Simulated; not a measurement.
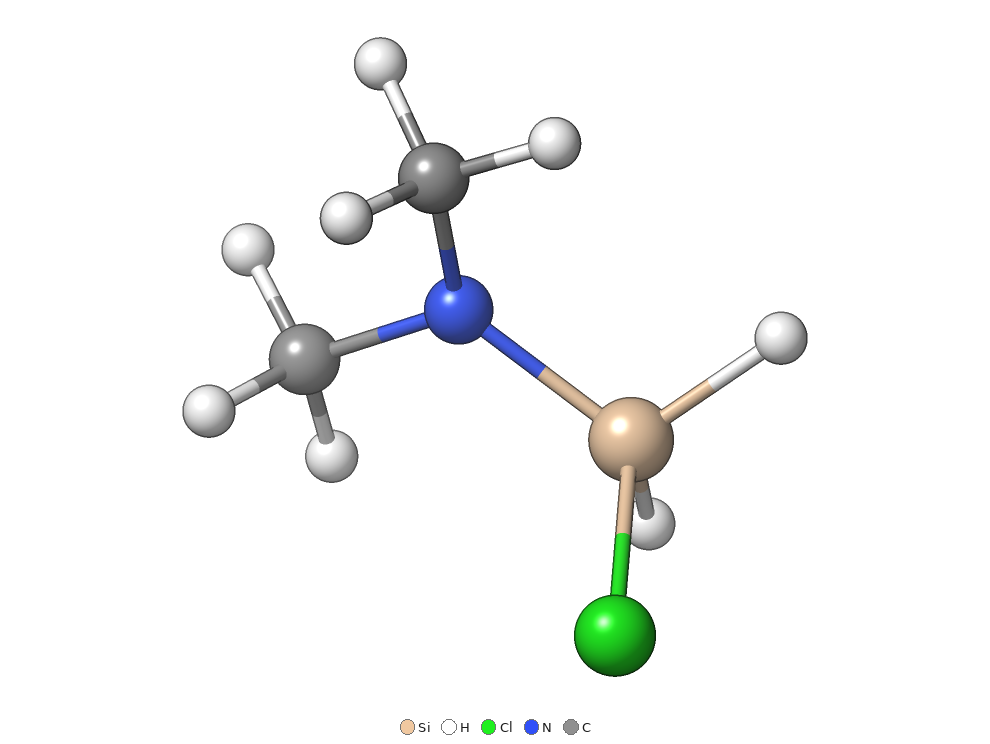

Every bond is drawn as one stick, whatever its order.

The geometry was computed by an optimisation with PBE0-D4/def2-TZVP.

Q: What is the molecular formula?

A: C2H8ClNSi, 13 atoms: 2 carbon, 8 hydrogen, 1 chlorine, 1 nitrogen and 1 silicon.

Q: Which point group does it belong to?

A: Cs.

The PBE0-D4/def2-TZVP relaxation behind this (13 atoms in its input) needed 16 s (wall time) on 8 threads of Arm Neoverse V2. The host was shared, so the time is rough. The program was a development build.
